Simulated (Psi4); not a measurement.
**doublet NClO+ at 3 levels**

We compute a comparison of 3 runs (UB3LYP/6-31G*, U-wB97X-V/cc-pVTZ, UMP3/cc-pVTZ) of doublet NClO+. 

The calculation is run with Psi4 1.11.

8 further runs of the same task are left out: 8 that didn't finish.

## Step 1: The structure to begin with

NClO+: 3 atoms, total charge +1, spin state doublet. As SMILES of the parent species, `O=NCl`. Geometry: relaxed at PBE0-D4/def2-TZVP. That shape belongs to the parent species and isn't relaxed for this state.

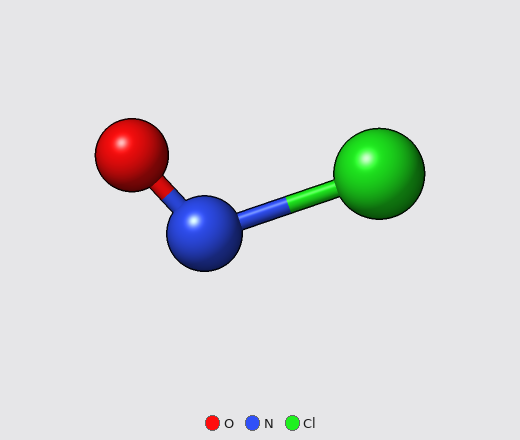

Viewed from a chosen angle; oxygen red, nitrogen blue, chlorine green.

## Step 2: A single-point energy at UB3LYP/6-31G(d) (spherical functions) (run 1)

input.dat

```
memory 2200 mb

molecule system {
  1 2
  O      1.000080    -0.338330     0.513880
  N      0.052050    -0.599550    -0.035840
  Cl    -1.052130     0.937900    -0.478040
  symmetry c1
  no_reorient
  no_com
}

set {
  basis                6-31G*
  reference            uks
  puream               true
  e_convergence        1e-09
  d_convergence        1e-08
  scf_type             pk
  dft_radial_points    99
  dft_spherical_points 590
  maxiter              100
}

result = energy("b3lyp")
print_variables()
```

Launch:

```bash
psi4 -i input.dat -o output.dat -n 1
```

output.dat:

```text
[...]
  Running in c1 symmetry.
[...]
  Nuclear repulsion =   86.249462462367376
[...]
  Multiplicity = 2
[...]
  Nalpha       = 16
  Nbeta        = 15
[...]
    Number of basis functions: 46
[...]
   @UKS iter   1:  -589.61492853907919    1.46518e-01   6.14162e-03 ADIIS/DIIS
[...]
   @UKS iter  19:  -589.66134540050848   -1.70530e-12   6.47767e-09 DIIS
[...]
   @S^2 Observed:                7.671442495E-01
[...]
  @UKS Final Energy:  -589.66134540050848
   => Energetics <=
    Nuclear Repulsion Energy =             86.2494624623673758
    One-Electron Energy =                -973.0325375019830290
    Two-Electron Energy =                 331.9695889964490902
    DFT Exchange-Correlation Energy =     -34.8478593573419744
    Empirical Dispersion Energy =           0.0000000000000000
    VV10 Nonlocal Energy =                  0.0000000000000000
    Total Energy =                       -589.6613454005084805
[...]
 Multipole Moments:
 ------------------------------------------------------------------------------------
     Multipole            Electronic (a.u.)      Nuclear  (a.u.)        Total (a.u.)
 ------------------------------------------------------------------------------------
 L = 1.  Multiply by 2.5417464519 to convert [e a0] to [Debye]
 Dipole X            :         17.7824319          -17.9924982           -0.2100663
 Dipole Y            :        -16.8773385           17.0846549            0.2073164
 Dipole Z            :          7.9692655           -8.0625543           -0.0932888
 Magnitude           :                                                    0.3095331
[...]
```

It took 22 s on 1 thread of Intel Xeon at 2.50GHz (Skylake/Cascade Lake), shared host; peak memory 0.41 GiB.

## Step 3: The energy at U-wB97X-V/cc-pVTZ (run 2)

clno.inp

```
memory 2.2 GB

molecule {
  1 2
  O
  N 1 1.126583
  Cl 2 1.943838 1 113.93011
  units angstrom
  symmetry c1
  no_reorient
  no_com
}

set basis cc-pVTZ
set reference uks
set puream true
set e_convergence 1e-09
set d_convergence 1e-08
set scf_type pk
set dft_radial_points 99
set dft_spherical_points 590
set maxiter 100

e_tot, wfn = energy("wb97x-v", return_wfn=True)
```

Launch:

```bash
psi4 -i clno.inp -o clno.out -n 1
```

clno.out:

```text
[...]
  Running in c1 symmetry.
[...]
  Nuclear repulsion =   86.249460500242350
[...]
  Multiplicity = 2
[...]
  Nalpha       = 16
  Nbeta        = 15
[...]
    Number of basis functions: 94
[...]
   @UKS iter   1:  -589.51069541203481    5.52443e-03   4.83155e-03 ADIIS/DIIS
[...]
   @UKS iter  21:  -589.62848565384752   -7.95808e-12   7.94032e-09 DIIS
[...]
   @S^2 Observed:                7.783165114E-01
[...]
  @UKS Final Energy:  -589.62848565384752
   => Energetics <=
    Nuclear Repulsion Energy =             86.2494605002423498
    One-Electron Energy =                -973.0833738106084638
    Two-Electron Energy =                 329.1482343499358763
    DFT Exchange-Correlation Energy =     -32.0730069633615997
    Empirical Dispersion Energy =           0.0000000000000000
    VV10 Nonlocal Energy =                  0.1302002699444152
    Total Energy =                       -589.6284856538475196
[...]
 Multipole Moments:
 ------------------------------------------------------------------------------------
     Multipole            Electronic (a.u.)      Nuclear  (a.u.)        Total (a.u.)
 ------------------------------------------------------------------------------------
 L = 1.  Multiply by 2.5417464519 to convert [e a0] to [Debye]
 Dipole X            :          0.1966858           -0.7528396           -0.5561538
 Dipole Y            :         -0.2158931            0.5928822            0.3769891
 Dipole Z            :          0.0000000            0.0000000            0.0000000
 Magnitude           :                                                    0.6718837
[...]
```

Wall time 1.8 min (1 thread of Intel Xeon at 2.50GHz (Skylake/Cascade Lake), shared host); peak memory 1 GiB.

## Step 4: A single-point energy at UMP3/cc-pVTZ (run 3)

clno.xyz

```xyz
3
ClNO
O      1.000080    -0.338330     0.513880
N      0.052050    -0.599550    -0.035840
Cl    -1.052130     0.937900    -0.478040
```

calc.py

```python
import psi4

psi4.set_memory(2200000000)
psi4.set_num_threads(1)
psi4.set_output_file('output.dat', False)

with open('clno.xyz') as f:
    atoms = ''.join(f.readlines()[2:])
geom = psi4.geometry('1 2\n' + atoms + 'symmetry c1\nno_reorient\nno_com')

options = {'basis': 'cc-pVTZ', 'reference': 'uhf', 'puream': True, 'e_convergence': 1e-09, 'd_convergence': 1e-08, 'scf_type': 'pk', 'num_frozen_docc': 7, 'maxiter': 100, 'mp_type': 'conv'}
psi4.set_options(options)

e_tot, wfn = psi4.energy("mp3", molecule=geom, return_wfn=True)
print('E =', round(e_tot, 9))
```

Launch:

```bash
python calc.py
```

output.dat:

```text
[...]
  Running in c1 symmetry.
[...]
  Nuclear repulsion =   86.249462462367376
[...]
  Multiplicity = 2
[...]
  Nalpha       = 16
  Nbeta        = 15
[...]
    Number of basis functions: 94
[...]
   @UHF iter   1:  -588.19880370990381   -1.11568e-01   5.95454e-03 ADIIS/DIIS
[...]
   @UHF iter  28:  -588.39790728926846   -4.54747e-12   6.33838e-09 DIIS
[...]
   @S^2 Observed:                9.845803859E-01
[...]
  @UHF Final Energy:  -588.39790728926846
   => Energetics <=
    Nuclear Repulsion Energy =             86.2494624623673758
    One-Electron Energy =                -972.7224869960468823
    Two-Electron Energy =                 298.0751172444110466
    Total Energy =                       -588.3979072892684599
  UHF NO Occupations:
  HONO-2 :   14  A 1.9511959
  HONO-1 :   15  A 1.9341601
[...]
 Multipole Moments:
 ------------------------------------------------------------------------------------
     Multipole            Electronic (a.u.)      Nuclear  (a.u.)        Total (a.u.)
 ------------------------------------------------------------------------------------
 L = 1.  Multiply by 2.5417464519 to convert [e a0] to [Debye]
 Dipole X            :         17.9953779          -17.9924982            0.0028798
 Dipole Y            :        -17.0783443           17.0846549            0.0063106
 Dipole Z            :          8.0648161           -8.0625543            0.0022618
 Magnitude           :                                                    0.0072961
[...]
	SCS-MP2 Total Energy (a.u.)        :  -588.95131304967356
	SOS-MP2 Total Energy (a.u.)        :  -588.94319443810286
[...]
	SOS-PI-MP2 Total Energy (a.u.)     :  -588.98513960339778
[...]
	MP2 Total Energy (a.u.)            :  -588.96755027281483
[...]
	SCS-MP3 Total Energy (a.u.)        :  -588.95400033785472
[...]
	MP3 Total Energy (a.u.)            :  -588.97829942553960
[...]
```

On the terminal:

```text
E = -588.978299426
```

It took 44 s on 1 thread of Intel Xeon at 2.50GHz (Skylake/Cascade Lake), shared host; peak memory 0.83 GiB.

## Step 5: All runs side by side

| run | level | frozen core orbitals | integration grid | energy (Eh) | HOMO energy (eV) | LUMO energy (eV) | ⟨S²⟩ | wall time |
| --- | --- | --- | --- | --- | --- | --- | --- | --- |
| 1 | UB3LYP/6-31G* (spherical functions) | 0 | 99 radial × 590 angular | -589.661345 | -16.79 | -14.40 | 0.767 | 22 s |
| 2 | U-wB97X-V/cc-pVTZ | 0 | 99 radial × 590 angular | -589.628486 | -19.44 | -11.64 | 0.778 | 1.8 min |
| 3 | UMP3/cc-pVTZ | 7 | – | -588.978299 | -20.34 | -8.66 | 0.985 | 44 s |

## Step 6: Outcome

```
                                                         quantity          value
                                              run 3: total energy  -588.97830 Eh
run 3: HOMO energy (Hartree–Fock orbitals) (highest over α and β)      -20.34 eV
 run 3: LUMO energy (Hartree–Fock orbitals) (lowest over α and β)       -8.66 eV
               run 3: correlation energy (7 core orbitals frozen)     -580.4 mEh
                         run 3: ⟨S²⟩ of the reference determinant          0.985
```

**Reading.** Totals of different functionals can't be ranked against each other. Spin contamination of the reference: run 3 ⟨S²⟩ = 0.98. All runs together took 2.9 min, the longest 1.8 min.
